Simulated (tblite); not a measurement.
**Geometry relaxation, with input and output: C$_{5}$H$_{17}$ClF$_{2}$O$_{5}$Si$_{5}$ (part 1 of 3)**

System: C$_{5}$H$_{17}$ClF$_{2}$O$_{5}$Si$_{5}$, SMILES C[Si@H]1O[Si@@](C)(F)O[Si@H](Cl)O[Si](C)(C)O[Si@](C)(F)O1.
Method: GFN2-xTB geometry optimisation, gas phase (tblite 0.8.0).

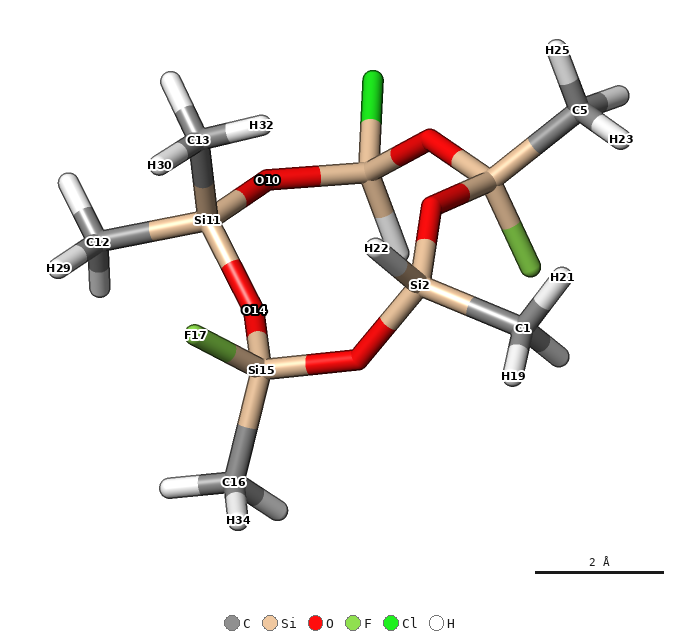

The starting structure (stick view, seen at a tilt; atoms are numbered from 1 in the order of the input). Bond lengths as drawn: Cl–Si 2.04 Å, C–H 1.08 to 1.11 Å, C–Si 1.85 to 1.89 Å, F–Si 1.60 to 1.61 Å, H–Si 1.48 to 1.49 Å and O–Si 1.64 to 1.67 Å.

The input
```
{"job": {"xc": "GFN2-xTB", "basis": "xTB", "kind": "relax"}, "charge": 0, "multiplicity": 1}
C      3.374700    -2.235500    -0.295900
Si     1.725200    -1.644800     0.344900
O      1.715600    -0.032300     0.689000
Si     2.233100     1.409500     0.039500
C      3.832700     1.954100     0.807200
F      2.500600     1.162500    -1.517100
O      1.048500     2.543300     0.177000
Si    -0.291100     3.008900    -0.639300
Cl    -0.497100     5.004900    -0.294800
O     -1.675100     2.302100    -0.057800
Si    -2.259000     0.803100     0.356600
C     -4.132200     0.781900     0.209400
C     -1.831100     0.437200     2.158600
O     -1.586800    -0.308600    -0.685500
Si    -1.167500    -1.898800    -0.728200
C     -1.878600    -2.777700    -2.188700
F     -1.769700    -2.605500     0.581500
O      0.480700    -2.040600    -0.658200
H      3.363900    -3.313900    -0.434900
H      3.604100    -1.764800    -1.251000
H      4.171500    -1.983100     0.405300
H      1.494700    -2.347000     1.638600
H      4.620500     1.209000     0.676100
H      4.176200     2.878400     0.339200
H      3.724500     2.138300     1.877100
H     -0.167700     2.800800    -2.098000
H     -4.574300     1.538000     0.868400
H     -4.433800     1.007400    -0.815500
H     -4.525900    -0.195500     0.479100
H     -2.214400    -0.539500     2.457800
H     -2.251700     1.195000     2.808400
H     -0.745600     0.436000     2.300400
H     -1.504600    -2.344600    -3.135200
H     -1.606800    -3.842400    -2.187500
H     -2.965200    -2.703100    -2.213900
```

The first line tells a small driver script what to run in tblite; the rest is the geometry in Å.

Hardware: 1 CPU thread, shared host.

Launched with:
```bash
OMP_NUM_THREADS=1 python <driver script> task.json out
```

Output
```
step      E/eV     max force
  0   -1716.48238    1.897
  1   -1716.66562    0.717
  2   -1716.72873    0.506
  3   -1716.77968    0.429
  4   -1716.80633    0.414
  5   -1716.82631    0.343
  6   -1716.84340    0.323
  7   -1716.86050    0.295
  8   -1716.87372    0.265
  9   -1716.88368    0.262
 10   -1716.89239    0.187
 11   -1716.90113    0.187
 12   -1716.90952    0.180
 13   -1716.91622    0.165
 14   -1716.92116    0.142
 15   -1716.92568    0.141
 16   -1716.93068    0.158
 17   -1716.93586    0.136
 18   -1716.94028    0.140
 19   -1716.94367    0.124
 20   -1716.94657    0.126
 21   -1716.94953    0.100
 22   -1716.95302    0.127
 23   -1716.95689    0.148
 24   -1716.96015    0.118
 25   -1716.96243    0.093
 26   -1716.96452    0.091
 27   -1716.96733    0.150
 28   -1716.97090    0.194
 29   -1716.97437    0.151
 30   -1716.97684    0.086
 31   -1716.97861    0.079
 32   -1716.98053    0.113
 33   -1716.98286    0.132
 34   -1716.98513    0.087
 35   -1716.98700    0.091
 36   -1716.98863    0.079
 37   -1716.99020    0.102
 38   -1716.99169    0.084
 39   -1716.99292    0.057
 40   -1716.99386    0.044
 41   -1716.99461    0.051
 42   -1716.99526    0.051
 43   -1716.99590    0.047
 44   -1716.99662    0.048
 45   -1716.99743    0.061
 46   -1716.99826    0.060
 47   -1716.99902    0.073
 48   -1716.99977    0.073
 49   -1717.00067    0.083
 50   -1717.00178    0.091
 51   -1717.00286    0.059
 52   -1717.00371    0.049
 53   -1717.00442    0.053
 54   -1717.00519    0.076
 55   -1717.00615    0.070
 56   -1717.00720    0.054
 57   -1717.00817    0.060
 58   -1717.00913    0.072
 59   -1717.01032    0.090
 60   -1717.01178    0.072
 61   -1717.01313    0.065
 62   -1717.01410    0.052
 63   -1717.01480    0.048
 64   -1717.01547    0.046
 65   -1717.01624    0.052
 66   -1717.01703    0.054
 67   -1717.01773    0.048
 68   -1717.01837    0.048
 69   -1717.01890    0.045
 70   -1717.01944    0.055
 71   -1717.01993    0.042
 72   -1717.02053    0.039
 73   -1717.02053    0.039
 74   -1717.02076    0.039
 75   -1717.02121    0.045
 76   -1717.02142    0.053
 77   -1717.02195    0.044
 78   -1717.02228    0.036
 79   -1717.02262    0.035
 80   -1717.02293    0.042
 81   -1717.02326    0.041
 82   -1717.02355    0.030
 83   -1717.02381    0.030
 84   -1717.02408    0.039
 85   -1717.02441    0.050
 86   -1717.02478    0.042
 87   -1717.02514    0.033
 88   -1717.02544    0.033
 89   -1717.02568    0.030
 90   -1717.02587    0.027
 91   -1717.02605    0.022
 92   -1717.02624    0.026
 93   -1717.02644    0.030
 94   -1717.02663    0.028
 95   -1717.02682    0.028
 96   -1717.02701    0.032
 97   -1717.02721    0.030
 98   -1717.02740    0.033
 99   -1717.02755    0.026
100   -1717.02770    0.024
101   -1717.02788    0.025
102   -1717.02809    0.038
103   -1717.02832    0.039
104   -1717.02857    0.029
105   -1717.02883    0.035
106   -1717.02914    0.034
107   -1717.02949    0.038
108   -1717.02988    0.040
109   -1717.03033    0.045
110   -1717.03083    0.052
111   -1717.03131    0.048
112   -1717.03169    0.041
113   -1717.03199    0.034
114   -1717.03229    0.036
115   -1717.03258    0.044
116   -1717.03284    0.032
117   -1717.03306    0.028
118   -1717.03330    0.031
119   -1717.03361    0.043
120   -1717.03393    0.044
121   -1717.03418    0.032
122   -1717.03437    0.029
123   -1717.03455    0.029
124   -1717.03477    0.031
125   -1717.03497    0.027
126   -1717.03515    0.029
127   -1717.03533    0.030
128   -1717.03554    0.034
129   -1717.03578    0.029
130   -1717.03598    0.026
131   -1717.03614    0.023
132   -1717.03630    0.024
133   -1717.03650    0.026
134   -1717.03671    0.022
135   -1717.03688    0.021
136   -1717.03700    0.020
137   -1717.03712    0.026
138   -1717.03726    0.025
139   -1717.03738    0.017
140   -1717.03747    0.018
141   -1717.03756    0.020
142   -1717.03768    0.030
143   -1717.03784    0.031
144   -1717.03797    0.020
145   -1717.03806    0.019
146   -1717.03814    0.018
147   -1717.03826    0.029
148   -1717.03842    0.031
149   -1717.03858    0.019
150   -1717.03869    0.016
151   -1717.03877    0.016
152   -1717.03885    0.024
153   -1717.03894    0.024
154   -1717.03906    0.024
155   -1717.03917    0.020
156   -1717.03928    0.018
157   -1717.03940    0.020
158   -1717.03955    0.025
159   -1717.03973    0.029
160   -1717.03996    0.025
161   -1717.04023    0.032
162   -1717.04052    0.029
163   -1717.04079    0.030
164   -1717.04106    0.028
165   -1717.04134    0.030
166   -1717.04161    0.032
167   -1717.04183    0.025
168   -1717.04203    0.026
169   -1717.04222    0.026
170   -1717.04244    0.031
171   -1717.04271    0.036
172   -1717.04298    0.032
173   -1717.04319    0.027
174   -1717.04334    0.029
175   -1717.04348    0.031
176   -1717.04363    0.038
177   -1717.04383    0.036
178   -1717.04405    0.038
179   -1717.04424    0.031
180   -1717.04438    0.021
181   -1717.04451    0.022
182   -1717.04466    0.032
183   -1717.04483    0.037
184   -1717.04500    0.028
185   -1717.04518    0.032
186   -1717.04540    0.034
187   -1717.04570    0.052
188   -1717.04601    0.054
189   -1717.04627    0.038
190   -1717.04647    0.026
191   -1717.04670    0.028
192   -1717.04700    0.037
193   -1717.04727    0.032
194   -1717.04748    0.025
195   -1717.04770    0.030
196   -1717.04798    0.035
197   -1717.04832    0.035
198   -1717.04865    0.033
199   -1717.04892    0.028
200   -1717.04908    0.044
201   -1717.04941    0.037
202   -1717.04979    0.030
203   -1717.05031    0.030
204   -1717.05069    0.038
205   -1717.05107    0.044
206   -1717.05172    0.044
207   -1717.05249    0.048
208   -1717.05350    0.069
209   -1717.05286    0.149
210   -1717.05505    0.077
211   -1717.05567    0.060
212   -1717.05679    0.100
213   -1717.05765    0.046
214   -1717.05845    0.051
215   -1717.06107    0.054
216   -1717.06220    0.086
217   -1717.06351    0.072
218   -1717.06567    0.074
219   -1717.06773    0.088
220   -1717.06871    0.142
221   -1717.07078    0.117
222   -1717.07360    0.098
223   -1717.07741    0.086
224   -1717.08043    0.094
225   -1717.08300    0.105
226   -1717.08541    0.097
227   -1717.08846    0.115
228   -1717.09134    0.115
229   -1717.09493    0.097
230   -1717.09644    0.079
231   -1717.09817    0.069
232   -1717.09953    0.070
233   -1717.10071    0.065
234   -1717.10148    0.065
235   -1717.10209    0.057
236   -1717.10267    0.042
237   -1717.10321    0.045
238   -1717.10358    0.039
239   -1717.10387    0.040
240   -1717.10415    0.034
241   -1717.10445    0.032
242   -1717.10476    0.028
243   -1717.10504    0.032
244   -1717.10528    0.030
245   -1717.10553    0.029
246   -1717.10580    0.028
247   -1717.10609    0.028
248   -1717.10632    0.024
249   -1717.10650    0.027
250   -1717.10667    0.024
251   -1717.10687    0.025
252   -1717.10708    0.025
253   -1717.10724    0.019
254   -1717.10739    0.023
255   -1717.10755    0.027
256   -1717.10777    0.031
257   -1717.10801    0.034
258   -1717.10822    0.024
259   -1717.10841    0.030
260   -1717.10865    0.035
261   -1717.10897    0.043
262   -1717.10937    0.049
263   -1717.10976    0.035
264   -1717.11014    0.040
265   -1717.11059    0.043
266   -1717.11119    0.048
267   -1717.11195    0.050
268   -1717.11277    0.048
269   -1717.11352    0.051
270   -1717.11420    0.045
271   -1717.11481    0.057
272   -1717.11530    0.046
273   -1717.11570    0.052
274   -1717.11613    0.043
275   -1717.11677    0.058
276   -1717.11739    0.052
277   -1717.11789    0.041
278   -1717.11828    0.038
279   -1717.11867    0.045
280   -1717.11918    0.056
281   -1717.11974    0.052
282   -1717.12028    0.048
283   -1717.12074    0.041
284   -1717.12125    0.043
285   -1717.12179    0.059
286   -1717.12242    0.063
287   -1717.12285    0.039
288   -1717.12315    0.034
289   -1717.12343    0.045
290   -1717.12379    0.040
291   -1717.12418    0.041
292   -1717.12448    0.027
293   -1717.12467    0.029
294   -1717.12484    0.029
295   -1717.12505    0.030
296   -1717.12529    0.030
297   -1717.12547    0.025
298   -1717.12563    0.026
299   -1717.12577    0.025
300   -1717.12592    0.028
301   -1717.12605    0.021
302   -1717.12615    0.021
303   -1717.12625    0.020
304   -1717.12636    0.020
305   -1717.12647    0.021
306   -1717.12659    0.026
307   -1717.12671    0.023
308   -1717.12682    0.021
309   -1717.12694    0.022
310   -1717.12707    0.025
311   -1717.12722    0.026
312   -1717.12738    0.021
313   -1717.12754    0.026
314   -1717.12772    0.026
315   -1717.12792    0.035
316   -1717.12815    0.032
317   -1717.12844    0.032
318   -1717.12877    0.031
319   -1717.12914    0.042
320   -1717.12955    0.049
321   -1717.13003    0.056
322   -1717.13068    0.061
323   -1717.13150    0.056
324   -1717.13242    0.076
325   -1717.13323    0.069
326   -1717.13402    0.066
327   -1717.13474    0.058
328   -1717.13576    0.070
329   -1717.13679    0.076
330   -1717.13768    0.070
331   -1717.13824    0.059
332   -1717.13870    0.044
333   -1717.13912    0.049
334   -1717.13960    0.039
335   -1717.13998    0.030
336   -1717.14024    0.025
337   -1717.14043    0.028
338   -1717.14065    0.034
339   -1717.14085    0.033
340   -1717.14098    0.019
341   -1717.14107    0.020
342   -1717.14117    0.026
343   -1717.14129    0.038
344   -1717.14144    0.039
345   -1717.14160    0.028
346   -1717.14175    0.024
347   -1717.14192    0.027
348   -1717.14212    0.034
349   -1717.14237    0.031
350   -1717.14269    0.038
351   -1717.14304    0.036
352   -1717.14338    0.040
353   -1717.14369    0.040
354   -1717.14402    0.041
355   -1717.14440    0.041
356   -1717.14478    0.046
357   -1717.14511    0.050
358   -1717.14542    0.044
359   -1717.14575    0.046
360   -1717.14615    0.042
361   -1717.14661    0.047
362   -1717.14703    0.040
363   -1717.14737    0.041
364   -1717.14773    0.042
365   -1717.14813    0.043
366   -1717.14845    0.036
367   -1717.14866    0.025
368   -1717.14883    0.025
369   -1717.14903    0.031
370   -1717.14926    0.035
371   -1717.14947    0.033
372   -1717.14964    0.029
373   -1717.14980    0.030
374   -1717.15000    0.037
375   -1717.15022    0.040
376   -1717.15043    0.032
377   -1717.15059    0.021
378   -1717.15073    0.022
379   -1717.15088    0.025
380   -1717.15105    0.030
381   -1717.15121    0.025
382   -1717.15136    0.020
383   -1717.15149    0.023
384   -1717.15162    0.026
385   -1717.15177    0.030
386   -1717.15192    0.027
387   -1717.15208    0.027
388   -1717.15224    0.027
389   -1717.15242    0.029
390   -1717.15262    0.034
391   -1717.15284    0.035
392   -1717.15305    0.029
393   -1717.15321    0.028
394   -1717.15333    0.029
395   -1717.15345    0.031
396   -1717.15360    0.031
397   -1717.15379    0.028
398   -1717.15396    0.023
399   -1717.15412    0.023
400   -1717.15427    0.030
401   -1717.15445    0.037
402   -1717.15468    0.039
403   -1717.15489    0.039
404   -1717.15508    0.040
405   -1717.15527    0.041
406   -1717.15546    0.036
407   -1717.15566    0.023
408   -1717.15580    0.021
409   -1717.15590    0.028
410   -1717.15599    0.034
411   -1717.15610    0.028
412   -1717.15623    0.017
413   -1717.15630    0.015
414   -1717.15636    0.019
415   -1717.15642    0.019
416   -1717.15650    0.014
417   -1717.15656    0.015
418   -1717.15661    0.021
419   -1717.15665    0.024
420   -1717.15670    0.021
421   -1717.15676    0.014
422   -1717.15681    0.011
423   -1717.15685    0.015
424   -1717.15691    0.020
425   -1717.15697    0.020
426   -1717.15704    0.017
427   -1717.15711    0.017
428   -1717.15717    0.016
429   -1717.15724    0.015
430   -1717.15731    0.016
431   -1717.15738    0.015
432   -1717.15746    0.023
433   -1717.15754    0.020
434   -1717.15765    0.019
435   -1717.15776    0.014
436   -1717.15782    0.013
437   -1717.15787    0.011
438   -1717.15792    0.016
439   -1717.15796    0.016
440   -1717.15800    0.012
441   -1717.15803    0.010
442   -1717.15805    0.009
443   -1717.15807    0.009
444   -1717.15809    0.009
445   -1717.15811    0.008
446   -1717.15812    0.005
447   -1717.15813    0.005
448   -1717.15814    0.005
449   -1717.15815    0.006
450   -1717.15816    0.007
451   -1717.15816    0.005
452   -1717.15817    0.004
453   -1717.15818    0.004
454   -1717.15819    0.005
455   -1717.15820    0.005
456   -1717.15820    0.005
457   -1717.15821    0.005
458   -1717.15822    0.005
459   -1717.15823    0.006
460   -1717.15824    0.009
461   -1717.15825    0.007
462   -1717.15826    0.006
463   -1717.15827    0.007
464   -1717.15828    0.007
465   -1717.15829    0.007
466   -1717.15830    0.006
467   -1717.15830    0.005
468   -1717.15831    0.006
469   -1717.15832    0.006
470   -1717.15832    0.006
471   -1717.15833    0.005
472   -1717.15834    0.005
473   -1717.15835    0.004
```

Time and hardware: the GFN2-xTB geometry optimisation behind this (35 atoms in its input) needed 25 s of wall time on one thread of Intel Xeon Platinum 8488C. The machine was shared with other jobs.
